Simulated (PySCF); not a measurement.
C₂H₉NOSi₂: NMR shielding calculation

The run: NMR shielding calculation of C₂H₉NOSi₂, SMILES CC(=O)N[SiH2][SiH3]. Method and program: GIAO PBE/pcSseg-1 NMR shielding, non-relativistic, gas phase (PySCF 2.14.0).

The geometry comes from this level: GFN2-xTB. It belongs to a series of runs on one base structure; here: PBE/pcSseg-1; grid level 4; aux def2-qzvpp-jkfit. Figures and captions count atoms from 1; the log counts them from 0 in places.

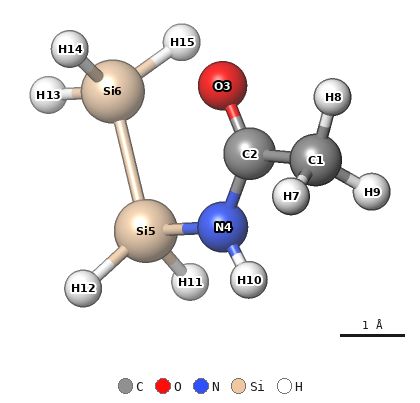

*The structure as given in the input (ball-and-stick view, seen at a tilt; atoms are numbered from 1 in the order of the input).*

Input:
```
{"job": {"kind": "nmr", "xc": "PBE", "basis": "pcSseg-1", "pop": false, "grid": 4, "scf": {"aux": "def2-qzvpp-jkfit"}}, "charge": 0, "multiplicity": 1}
C      2.450584     0.605614    -0.069060
C      0.956395     0.384597     0.009858
O      0.164368     1.307372    -0.091806
N      0.556008    -0.881779     0.196763
Si    -1.162143    -1.315694     0.301959
Si    -2.285310     0.683859     0.062876
H      2.922486     0.274965     0.854182
H      2.654513     1.661532    -0.220928
H      2.865833     0.032724    -0.896322
H      1.286239    -1.572333     0.270743
H     -1.255836    -2.358194    -0.733685
H     -1.192283    -2.048722     1.578341
H     -3.723352     0.317476     0.153279
H     -2.087806     1.622104     1.163583
H     -2.154109     1.294470    -1.256385
```

The first line tells a small driver script what to run in PySCF; the rest is the geometry in Å.

Hardware: 1 CPU thread, shared host.

Launch command:
```bash
OMP_NUM_THREADS=1 python <driver script> task.json out
```

Output:
```
final grid: 312560 points
cycle   1  E = -789.8537343641  dE =  5.691e-01  |g| = 9.243e-01  |ddm| = 3.457e+00
cycle   2  E = -787.9789405857  dE =  1.875e+00  |g| = 2.796e+00  |ddm| = 5.317e+00
cycle   3  E = -789.9408987246  dE = -1.962e+00  |g| = 5.885e-01  |ddm| = 5.170e+00
cycle   4  E = -790.0122953411  dE = -7.140e-02  |g| = 2.429e-01  |ddm| = 6.629e-01
cycle   5  E = -790.0225669387  dE = -1.027e-02  |g| = 9.339e-02  |ddm| = 2.530e-01
cycle   6  E = -790.0246365182  dE = -2.070e-03  |g| = 2.514e-02  |ddm| = 1.091e-01
cycle   7  E = -790.0247854208  dE = -1.489e-04  |g| = 4.361e-03  |ddm| = 2.419e-02
cycle   8  E = -790.0247905248  dE = -5.104e-06  |g| = 1.128e-03  |ddm| = 6.728e-03
cycle   9  E = -790.0247908996  dE = -3.748e-07  |g| = 3.107e-04  |ddm| = 1.865e-03
cycle  10  E = -790.0247909133  dE = -1.375e-08  |g| = 2.015e-04  |ddm| = 4.849e-04
cycle  11  E = -790.0247909235  dE = -1.019e-08  |g| = 3.787e-05  |ddm| = 2.379e-04
cycle  12  E = -790.0247909239  dE = -4.179e-10  |g| = 8.875e-06  |ddm| = 5.729e-05
converged SCF energy = -790.0247909239

GIAO shielding tensors (ppm)
atom      isotropic    diamagn.    paramagn.     s11        s22        s33       span
  0 C      157.598     251.036     -93.438    129.933    151.130    191.732     61.799
  1 C        9.788     249.998    -240.211    -64.682      2.111     91.935    156.617
  2 O      -90.341     405.293    -495.635   -379.821   -154.480    263.276    643.097
  3 N      145.194     330.103    -184.910     56.137    166.541    212.904    156.767
  4 Si     401.507     882.351    -480.844    377.517    380.839    446.165     68.648
  5 Si     464.029     879.493    -415.464    445.200    471.501    475.386     30.186
  6 H       29.660      29.290       0.370     26.193     28.825     33.962      7.769
  7 H       29.890      28.845       1.046     25.892     28.618     35.161      9.269
  8 H       29.654      29.512       0.143     26.183     28.824     33.956      7.773
  9 H       27.421      35.144      -7.723     21.006     29.535     31.721     10.715
 10 H       26.891      29.717      -2.826     22.885     25.534     32.254      9.369
 11 H       26.895      29.589      -2.694     22.899     25.537     32.250      9.350
 12 H       27.933      27.748       0.185     24.171     25.388     34.239     10.068
 13 H       27.345      29.385      -2.040     23.703     26.506     31.827      8.124
 14 H       27.348      29.475      -2.127     23.698     26.518     31.828      8.130
```

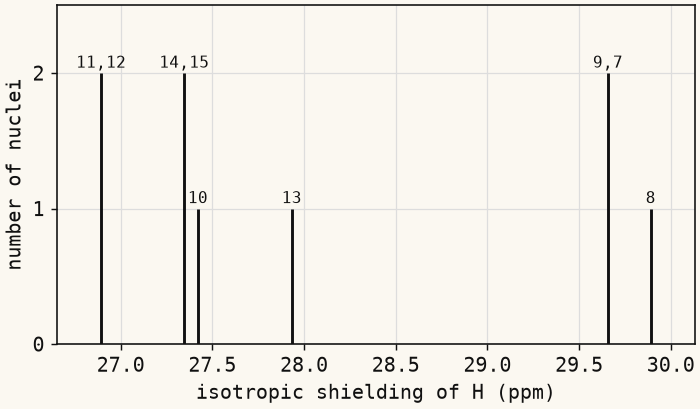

*Isotropic shieldings of the hydrogen nuclei in this fixed geometry, labelled by atom number; shielding grows to the right, so chemical shift grows to the left.*

The least shielded is H11 (26.9 ppm), the most shielded H8 (29.9 ppm).

Results in brief:

| quantity | value |
| --- | --- |
| outcome | converged |
| total energy | −790.024791 hartree |
| HOMO | −6.03 eV |
| LUMO | −0.87 eV |
| dipole moment | 3.75 D |
| isotropic shielding, C | 9.8 to 157.6 ppm |
| isotropic shielding, O | −90.3 ppm |
| isotropic shielding, N | 145.2 ppm |
| isotropic shielding, Si | 401.5 to 464.0 ppm |
| isotropic shielding, H | 26.9 to 29.9 ppm |
| wall time | 33 s |
| peak memory | 0.65 GiB |

Remarks:

Settings chosen away from the usual ones: PBE/pcSseg-1; grid level 4; aux def2-qzvpp-jkfit.

Hardware: one thread of Intel Xeon 6975P-C. The machine was shared with other jobs.
